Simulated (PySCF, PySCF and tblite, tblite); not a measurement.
# 3-methyl-2-butanol (C5H12O): a path driven as rotation about a bond, and NMR exchange

Aim: the barrier and rate of rotation about a bond in 3-methyl-2-butanol (C5H12O) (`CC(C)[C@@H](C)O`), and what it does to NMR lines.

Programs: PySCF 2.14.0 with density-fitted response routines of our own, and tblite 0.8.0. All values are computed, except where a source is named. Atoms count from 0 throughout.

## 1. The molecule as given

18 atoms, charge 0, multiplicity 1; geometry from: force field or distance geometry start.

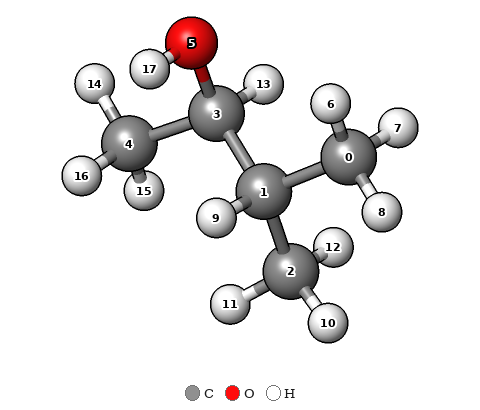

The starting geometry (carbon grey, oxygen red, hydrogen white), atoms numbered.

## 2. GFN2-xTB relaxation, start minimum

What the job is given:

```
{"job": {"xc": "GFN2-xTB", "basis": "xTB", "kind": "relax"}, "charge": 0, "multiplicity": 1}
C      1.603200     1.019500     0.408700
C      0.542100    -0.084100     0.255800
C      1.041900    -1.122200    -0.752400
C     -0.831600     0.509700    -0.111800
C     -1.935300    -0.544500    -0.220800
O     -1.237600     1.439800     0.894300
H      1.317100     1.735300     1.191500
H      1.717800     1.583800    -0.522200
H      2.575500     0.600400     0.679300
H      0.464500    -0.582900     1.247900
H      2.036600    -1.472000    -0.507100
H      0.377800    -2.000800    -0.774400
H      1.060100    -0.690600    -1.753900
H     -0.754400     1.054300    -1.049500
H     -2.908700    -0.047100    -0.367300
H     -1.768100    -1.213600    -1.061800
H     -2.011500    -1.137300     0.689700
H     -1.298200     0.958600     1.742400
```

Launch:

```bash
> OMP_NUM_THREADS=1 python ens_run.py task.json out
```

One launch serves the whole session.

The program printed:

```text
step      E/eV     max force
  0    -568.46436    0.939
  1    -568.49571    0.331
  2    -568.50250    0.317
  3    -568.50915    0.173
  4    -568.51274    0.156
  5    -568.51515    0.129
  6    -568.51691    0.156
  7    -568.51877    0.120
  8    -568.52033    0.101
  9    -568.52155    0.084
 10    -568.52255    0.117
 11    -568.52354    0.112
 12    -568.52445    0.078
 13    -568.52514    0.063
 14    -568.52561    0.052
 15    -568.52594    0.050
 16    -568.52619    0.040
 17    -568.52635    0.030
 18    -568.52646    0.022
 19    -568.52658    0.032
 20    -568.52674    0.045
 21    -568.52696    0.049
 22    -568.52725    0.039
 23    -568.52756    0.042
 24    -568.52787    0.038
 25    -568.52816    0.045
 26    -568.52842    0.039
 27    -568.52865    0.034
 28    -568.52885    0.039
 29    -568.52903    0.035
 30    -568.52919    0.029
 31    -568.52932    0.026
 32    -568.52945    0.026
 33    -568.52958    0.036
 34    -568.52971    0.038
 35    -568.52984    0.029
 36    -568.52998    0.032
 37    -568.53013    0.037
 38    -568.53027    0.029
 39    -568.53035    0.018
 40    -568.53039    0.013
 41    -568.53042    0.011
 42    -568.53044    0.011
 43    -568.53046    0.010
 44    -568.53047    0.007
 45    -568.53048    0.007
 46    -568.53049    0.009
 47    -568.53050    0.010
 48    -568.53051    0.008
 49    -568.53053    0.011
 50    -568.53055    0.013
 51    -568.53057    0.013
 52    -568.53059    0.011
 53    -568.53061    0.009
 54    -568.53063    0.009
 55    -568.53064    0.010
 56    -568.53066    0.009
 57    -568.53067    0.008
 58    -568.53067    0.007
 59    -568.53068    0.008
 60    -568.53069    0.010
 61    -568.53070    0.008
 62    -568.53071    0.006
 63    -568.53071    0.006
 64    -568.53072    0.008
 65    -568.53073    0.012
 66    -568.53075    0.011
 67    -568.53076    0.007
 68    -568.53077    0.006
 69    -568.53077    0.006
 70    -568.53078    0.007
 71    -568.53078    0.006
 72    -568.53079    0.005
 73    -568.53080    0.005
 74    -568.53080    0.006
 75    -568.53081    0.005
 76    -568.53081    0.005
 77    -568.53082    0.006
 78    -568.53082    0.006
 79    -568.53083    0.005
 80    -568.53083    0.004
 81    -568.53083    0.005
 82    -568.53084    0.005
 83    -568.53084    0.004
 84    -568.53084    0.004
 85    -568.53085    0.005
 86    -568.53085    0.006
 87    -568.53086    0.005
 88    -568.53086    0.005
 89    -568.53086    0.003
 90    -568.53087    0.002
```

Gain 0.067 eV; displacement 0.08 Å root mean square.

## 3. Relaxed scan, rotation

What the job is given:

```
{"job": {"xc": "GFN2-xTB", "basis": "xTB", "coordinate": [["t", [0, 1, 3, 4], 0.1111111111111111], ["t", [0, 1, 3, 5], 0.1111111111111111], ["t", [0, 1, 3, 13], 0.1111111111111111], ["t", [2, 1, 3, 4], 0.1111111111111111], ["t", [2, 1, 3, 5], 0.1111111111111111], ["t", [2, 1, 3, 13], 0.1111111111111111], ["t", [9, 1, 3, 4], 0.1111111111111111], ["t", [9, 1, 3, 5], 0.1111111111111111], ["t", [9, 1, 3, 13], 0.1111111111111111]], "kind": "drive"}, "charge": 0, "multiplicity": 1}
C      1.592813     1.013383     0.403800
C      0.553511    -0.100077     0.279980
C      1.006249    -1.123830    -0.757698
C     -0.820867     0.508222    -0.065928
C     -1.910214    -0.553481    -0.229394
O     -1.207185     1.459341     0.906519
H      1.234012     1.794373     1.069499
H      1.782561     1.456922    -0.571129
H      2.528896     0.621272     0.794667
H      0.461423    -0.601322     1.252900
H      2.023480    -1.442507    -0.540902
H      0.369542    -2.004132    -0.754562
H      0.990535    -0.685055    -1.753018
H     -0.734366     1.087442    -0.991788
H     -2.877428    -0.062366    -0.311665
H     -1.747914    -1.145437    -1.124287
H     -1.928794    -1.216020     0.635284
H     -1.325014     0.999590     1.746066
```

The program printed:

```text
point  coordinate     E/eV
  0     32.900     -568.51060
  1     47.900     -568.47420
  2     62.900     -568.42999
  3     78.200     -568.41032
  4     93.500     -568.42660
  5    108.600     -568.46821
  6    123.400     -568.50240
  7    138.100     -568.50560
```

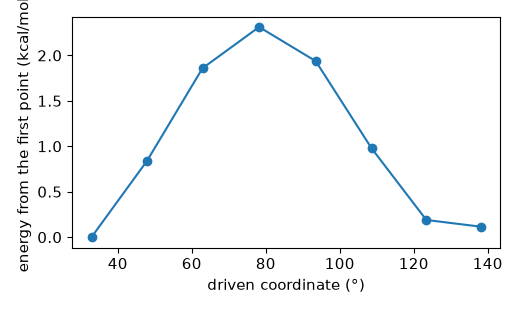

Energy along the scan.

## 4. Nudged elastic band, leg 1

Changed since step 3:

```diff
@@ -1,2 +1,2 @@
-{"job": {"xc": "GFN2-xTB", "basis": "xTB", "coordinate": [["t", [0, 1, 3, 4], 0.1111111111111111], ["t", [0, 1, 3, 5], 0.1111111111111111], ["t", [0, 1, 3, 13], 0.1111111111111111], ["t", [2, 1, 3, 4], 0.1111111111111111], ["t", [2, 1, 3, 5], 0.1111111111111111], ["t", [2, 1, 3, 13], 0.1111111111111111], ["t", [9, 1, 3, 4], 0.1111111111111111], ["t", [9, 1, 3, 5], 0.1111111111111111], ["t", [9, 1, 3, 13], 0.1111111111111111]], "kind": "drive"}, "charge": 0, "multiplicity": 1}
+{"job": {"xc": "GFN2-xTB", "basis": "xTB", "kind": "neb"}, "charge": 0, "multiplicity": 1}
 C      1.592813     1.013383     0.403800
```

The program printed:

```text
image   E - E0 / eV
  0       0.0000
  1       0.0335
  2       0.0874
  3       0.1198
  4       0.0790
  5       0.0321
  6       0.0212
```

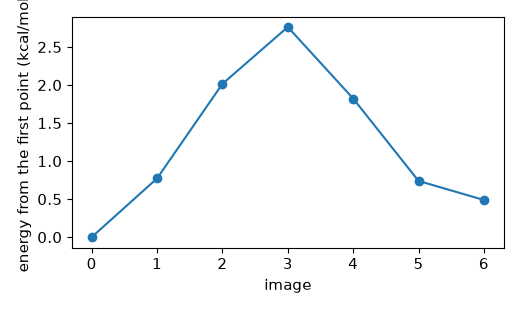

Energy along the band.

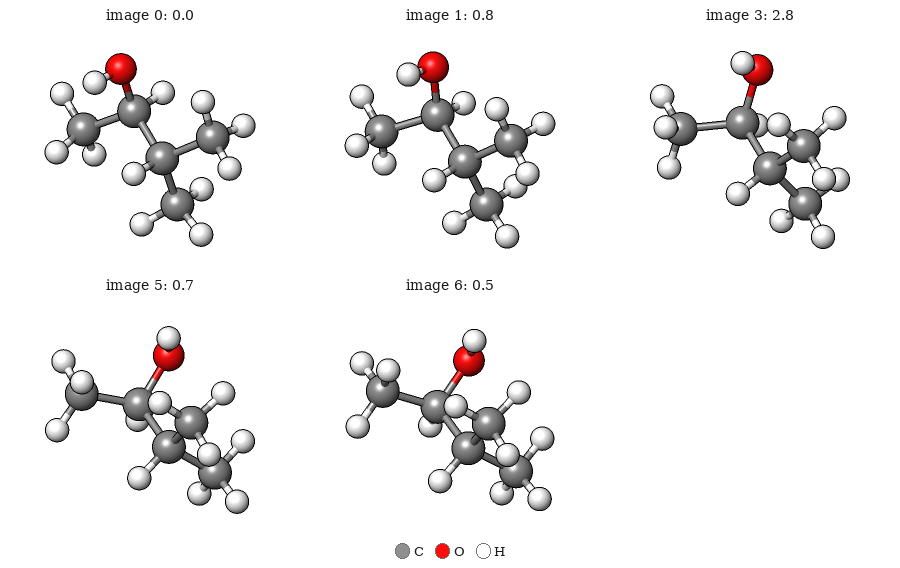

Images along the band, with energies in kcal/mol.

## 5. Saddle search, leg 1

What the job is given:

```
{"job": {"xc": "GFN2-xTB", "basis": "xTB", "kind": "saddle"}, "charge": 0, "multiplicity": 1}
C      1.388057     0.758315     0.798713
C      0.523119    -0.285776     0.093559
C      1.265065    -0.834508    -1.123140
C     -0.864212     0.282077    -0.334509
C     -1.997361    -0.508025     0.322047
O     -1.015305     1.661830    -0.087778
H      0.937334     1.078631     1.736594
H      1.523522     1.630288     0.162523
H      2.363959     0.336085     1.022609
H      0.352555    -1.112086     0.792727
H      2.214371    -1.274576    -0.826679
H      0.674064    -1.600603    -1.621143
H      1.462675    -0.034265    -1.831562
H     -0.958316     0.202270    -1.423371
H     -2.958896    -0.089742     0.033999
H     -1.963643    -1.550044     0.013798
H     -1.909693    -0.461063     1.406532
H     -1.037294     1.801192     0.865082
```

The program printed:

```text
step      E/eV     max force
  0    -568.41107   0.0436
  1    -568.41173   0.0121
  2    -568.41174   0.0010
lowest wavenumbers (cm-1): -72.4 231.3 237.5 247.8 278.4 308.0
```

Point group C1; 1 imaginary mode, 72i cm⁻¹, carried by O5, C4, C0, C2. Steps downhill from it reached both ends.

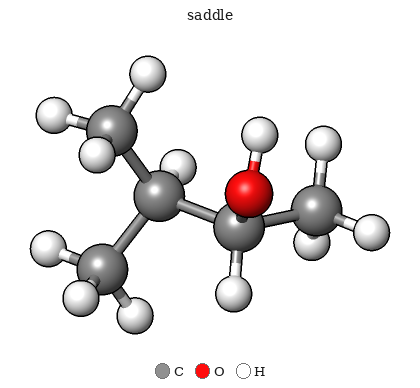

The saddle point.

## 6. Shieldings, start: BHandHLYP/pcSseg-1

What the job is given:

```
{"job": {"kind": "nmr", "xc": "BHandHLYP", "basis": "pcSseg-1", "pop": false}, "charge": 0, "multiplicity": 1}
C      1.592813     1.013383     0.403800
C      0.553511    -0.100077     0.279980
C      1.006249    -1.123830    -0.757698
C     -0.820867     0.508222    -0.065928
C     -1.910214    -0.553481    -0.229394
O     -1.207185     1.459341     0.906519
H      1.234012     1.794373     1.069499
H      1.782561     1.456922    -0.571129
H      2.528896     0.621272     0.794667
H      0.461423    -0.601322     1.252900
H      2.023480    -1.442507    -0.540902
H      0.369542    -2.004132    -0.754562
H      0.990535    -0.685055    -1.753018
H     -0.734366     1.087442    -0.991788
H     -2.877428    -0.062366    -0.311665
H     -1.747914    -1.145437    -1.124287
H     -1.928794    -1.216020     0.635284
H     -1.325014     0.999590     1.746066
```

The program printed:

```text
coarse grid: 13960 points
cycle   1  E = -272.6599626946  dE =  6.367e-01  |g| = 6.144e-01  |ddm| = 3.404e+00
cycle   2  E = -272.6712440289  dE = -1.128e-02  |g| = 6.175e-01  |ddm| = 8.664e-01
cycle   3  E = -272.7371563561  dE = -6.591e-02  |g| = 6.057e-02  |ddm| = 4.809e-01
cycle   4  E = -272.7377324573  dE = -5.761e-04  |g| = 2.765e-02  |ddm| = 5.408e-02
cycle   5  E = -272.7379149928  dE = -1.825e-04  |g| = 3.868e-03  |ddm| = 2.561e-02
cycle   6  E = -272.7379184373  dE = -3.445e-06  |g| = 7.765e-04  |ddm| = 3.892e-03
final grid: 131712 points
cycle   7  E = -272.7785901062  dE = -2.429e-05  |g| = 3.855e-03  |ddm| = 1.763e-02
cycle   8  E = -272.7785910953  dE = -9.890e-07  |g| = 3.334e-03  |ddm| = 6.335e-03
cycle   9  E = -272.7785938920  dE = -2.797e-06  |g| = 2.735e-04  |ddm| = 2.882e-03
cycle  10  E = -272.7785939028  dE = -1.074e-08  |g| = 1.638e-04  |ddm| = 3.215e-04
cycle  11  E = -272.7785939076  dE = -4.778e-09  |g| = 1.958e-05  |ddm| = 1.219e-04
cycle  12  E = -272.7785939076  dE = -7.799e-11  |g| = 7.106e-06  |ddm| = 2.196e-05
converged SCF energy = -272.7785939076

GIAO shielding tensors (ppm)
atom      isotropic    diamagn.    paramagn.     s11        s22        s33       span
  0 C      164.432     246.385     -81.952    151.671    156.031    185.595     33.924
  1 C      143.761     247.017    -103.257    128.261    143.466    159.555     31.294
  2 C      165.513     247.688     -82.175    152.149    159.977    184.414     32.264
  3 C      110.853     244.646    -133.793     87.232    105.200    140.127     52.895
  4 C      161.116     247.265     -86.148    147.412    151.606    184.332     36.920
  5 O      266.966     391.335    -124.369    238.019    246.292    316.586     78.567
  6 H       29.763      30.381      -0.618     24.156     29.752     35.382     11.226
  7 H       31.305      30.911       0.394     27.891     28.947     37.078      9.187
  8 H       31.012      30.263       0.749     26.803     28.395     37.837     11.035
  9 H       31.103      34.106      -3.003     28.965     29.589     34.755      5.790
 10 H       30.921      30.653       0.268     26.371     28.805     37.586     11.215
 11 H       30.798      31.674      -0.875     25.694     29.942     36.758     11.064
 12 H       31.349      31.573      -0.224     28.055     29.063     36.928      8.872
 13 H       28.914      32.419      -3.505     27.013     28.129     31.600      4.587
 14 H       30.321      29.320       1.001     26.304     27.816     36.842     10.538
 15 H       30.486      30.912      -0.426     25.477     29.833     36.147     10.670
 16 H       31.174      31.421      -0.247     27.893     29.611     36.017      8.125
 17 H       32.159      33.923      -1.763     24.815     29.101     42.561     17.746
```

It took 9 s on 1 thread of AMD EPYC 9R45, shared host; peak memory 0.76 GiB.

Key values: HOMO -9.16 eV, LUMO 2.05 eV; dipole 1.69 D.

## 7. Shieldings, saddle of leg 1: BHandHLYP/pcSseg-1

What the job is given:

```
{"job": {"kind": "nmr", "xc": "BHandHLYP", "basis": "pcSseg-1", "pop": false}, "charge": 0, "multiplicity": 1}
C      1.391259     0.762133     0.796058
C      0.524303    -0.283149     0.095042
C      1.262543    -0.838949    -1.121378
C     -0.864155     0.285171    -0.330445
C     -1.999585    -0.510167     0.317384
O     -1.016577     1.663845    -0.078980
H      0.956561     1.065114     1.747140
H      1.504436     1.642361     0.167982
H      2.376624     0.347747     0.995958
H      0.354943    -1.108074     0.796080
H      2.205204    -1.291701    -0.821189
H      0.662926    -1.597132    -1.620459
H      1.473669    -0.041365    -1.829972
H     -0.957196     0.211356    -1.419255
H     -2.960276    -0.105063     0.007262
H     -1.947660    -1.554192     0.020985
H     -1.931415    -0.450106     1.403272
H     -1.035604     1.802172     0.874513
```

The program printed:

```text
coarse grid: 13960 points
cycle   1  E = -272.6536633695  dE =  6.291e-01  |g| = 6.149e-01  |ddm| = 3.395e+00
cycle   2  E = -272.6642020863  dE = -1.054e-02  |g| = 6.209e-01  |ddm| = 8.821e-01
cycle   3  E = -272.7310043235  dE = -6.680e-02  |g| = 5.991e-02  |ddm| = 4.921e-01
cycle   4  E = -272.7315773802  dE = -5.731e-04  |g| = 2.685e-02  |ddm| = 5.421e-02
cycle   5  E = -272.7317503144  dE = -1.729e-04  |g| = 3.935e-03  |ddm| = 2.485e-02
cycle   6  E = -272.7317538445  dE = -3.530e-06  |g| = 7.544e-04  |ddm| = 3.908e-03
final grid: 131712 points
cycle   7  E = -272.7719815130  dE = -2.418e-05  |g| = 3.643e-03  |ddm| = 1.614e-02
cycle   8  E = -272.7719824831  dE = -9.701e-07  |g| = 3.109e-03  |ddm| = 5.852e-03
cycle   9  E = -272.7719849154  dE = -2.432e-06  |g| = 2.498e-04  |ddm| = 2.693e-03
cycle  10  E = -272.7719849241  dE = -8.687e-09  |g| = 1.628e-04  |ddm| = 3.128e-04
cycle  11  E = -272.7719849289  dE = -4.817e-09  |g| = 1.863e-05  |ddm| = 1.230e-04
cycle  12  E = -272.7719849290  dE = -6.537e-11  |g| = 7.190e-06  |ddm| = 2.110e-05
converged SCF energy = -272.7719849290

GIAO shielding tensors (ppm)
atom      isotropic    diamagn.    paramagn.     s11        s22        s33       span
  0 C      167.801     246.485     -78.683    157.449    164.366    181.590     24.141
  1 C      148.301     247.615     -99.314    130.434    147.007    167.463     37.029
  2 C      160.643     246.772     -86.129    139.361    159.138    183.429     44.068
  3 C      112.277     241.693    -129.415     88.543    107.728    140.561     52.018
  4 C      157.574     247.858     -90.284    135.929    153.626    183.168     47.238
  5 O      275.282     390.676    -115.393    247.152    269.260    309.435     62.283
  6 H       31.067      31.789      -0.723     26.368     29.291     37.541     11.173
  7 H       30.568      31.056      -0.488     26.702     29.155     35.847      9.145
  8 H       31.096      30.575       0.521     26.629     28.998     37.662     11.033
  9 H       30.765      34.378      -3.613     27.549     29.960     34.787      7.237
 10 H       30.944      30.440       0.504     26.440     28.469     37.924     11.484
 11 H       30.824      31.019      -0.195     26.265     29.075     37.133     10.868
 12 H       30.877      31.044      -0.167     27.418     29.006     36.209      8.791
 13 H       28.681      32.141      -3.460     25.670     28.550     31.824      6.154
 14 H       30.419      29.371       1.048     26.424     27.636     37.197     10.773
 15 H       30.727      30.819      -0.093     26.507     29.033     36.640     10.133
 16 H       31.101      31.488      -0.387     27.806     29.921     35.576      7.770
 17 H       31.839      33.975      -2.135     24.897     28.703     41.918     17.021
```

Run time: 9 s. Hardware: 1 thread of AMD EPYC 9R45, shared host; peak memory 0.77 GiB.

In short: HOMO -9.13 eV, LUMO 1.88 eV; dipole 1.63 D.

## 8. Shieldings, end: BHandHLYP/pcSseg-1

What the job is given:

```
{"job": {"kind": "nmr", "xc": "BHandHLYP", "basis": "pcSseg-1", "pop": false}, "charge": 0, "multiplicity": 1}
C      1.141836     0.398484     1.038978
C      0.504353    -0.469607    -0.046112
C      1.397182    -0.487980    -1.285591
C     -0.912656     0.011529    -0.436474
C     -1.934998    -0.220043     0.678283
O     -0.921779     1.356190    -0.861776
H      0.520592     0.444852     1.930535
H      1.313764     1.408766     0.671391
H      2.104579    -0.019441     1.324194
H      0.405309    -1.491093     0.336429
H      2.413041    -0.774221    -1.023080
H      1.017481    -1.193715    -2.020668
H      1.417291     0.500254    -1.739408
H     -1.227976    -0.553896    -1.321287
H     -2.920507     0.088040     0.337121
H     -1.970678    -1.271810     0.948248
H     -1.683945     0.360663     1.563827
H     -0.715576     1.910157    -0.100176
```

The program printed:

```text
coarse grid: 13960 points
cycle   1  E = -272.6607927375  dE =  6.372e-01  |g| = 6.131e-01  |ddm| = 3.404e+00
cycle   2  E = -272.6711480391  dE = -1.036e-02  |g| = 6.197e-01  |ddm| = 8.681e-01
cycle   3  E = -272.7378060673  dE = -6.666e-02  |g| = 6.086e-02  |ddm| = 4.804e-01
cycle   4  E = -272.7384031723  dE = -5.971e-04  |g| = 2.623e-02  |ddm| = 5.293e-02
cycle   5  E = -272.7385669267  dE = -1.638e-04  |g| = 4.278e-03  |ddm| = 2.409e-02
cycle   6  E = -272.7385710642  dE = -4.137e-06  |g| = 7.792e-04  |ddm| = 4.443e-03
final grid: 131712 points
cycle   7  E = -272.7783865586  dE = -2.340e-05  |g| = 3.752e-03  |ddm| = 1.518e-02
cycle   8  E = -272.7783875130  dE = -9.544e-07  |g| = 3.246e-03  |ddm| = 5.977e-03
cycle   9  E = -272.7783901213  dE = -2.608e-06  |g| = 2.749e-04  |ddm| = 2.744e-03
cycle  10  E = -272.7783901320  dE = -1.077e-08  |g| = 1.670e-04  |ddm| = 3.125e-04
cycle  11  E = -272.7783901371  dE = -5.092e-09  |g| = 1.959e-05  |ddm| = 1.285e-04
cycle  12  E = -272.7783901372  dE = -8.208e-11  |g| = 7.473e-06  |ddm| = 2.375e-05
converged SCF energy = -272.7783901372

GIAO shielding tensors (ppm)
atom      isotropic    diamagn.    paramagn.     s11        s22        s33       span
  0 C      172.465     248.294     -75.828    161.107    167.243    189.045     27.938
  1 C      149.465     246.940     -97.475    138.850    147.084    162.461     23.611
  2 C      163.762     246.164     -82.402    141.426    162.086    187.774     46.348
  3 C      113.912     243.565    -129.652     93.602    111.338    136.797     43.195
  4 C      161.698     246.841     -85.143    138.386    159.278    187.430     49.044
  5 O      294.647     391.983     -97.336    240.772    303.169    340.001     99.229
  6 H       30.947      32.078      -1.131     25.473     29.974     37.393     11.921
  7 H       31.299      32.190      -0.891     27.568     29.906     36.423      8.855
  8 H       30.990      30.830       0.160     26.473     28.635     37.861     11.388
  9 H       30.719      33.872      -3.153     27.088     29.161     35.909      8.822
 10 H       31.048      30.189       0.860     26.276     29.120     37.749     11.473
 11 H       30.868      30.482       0.386     26.366     28.132     38.106     11.739
 12 H       30.322      30.567      -0.245     26.199     29.823     34.945      8.746
 13 H       28.414      32.302      -3.889     25.935     27.117     32.188      6.253
 14 H       30.306      29.069       1.237     26.256     27.703     36.959     10.703
 15 H       31.046      30.504       0.542     26.660     28.668     37.810     11.150
 16 H       30.817      31.402      -0.585     26.768     30.823     34.860      8.091
 17 H       31.850      34.274      -2.424     23.304     29.839     42.407     19.103
```

It took 8.8 s on 1 thread of AMD EPYC 9R45, shared host; peak memory 0.77 GiB.

In short: HOMO -9.17 eV, LUMO 1.96 eV; dipole 1.71 D.

(Part 1 of 2 ends here.)
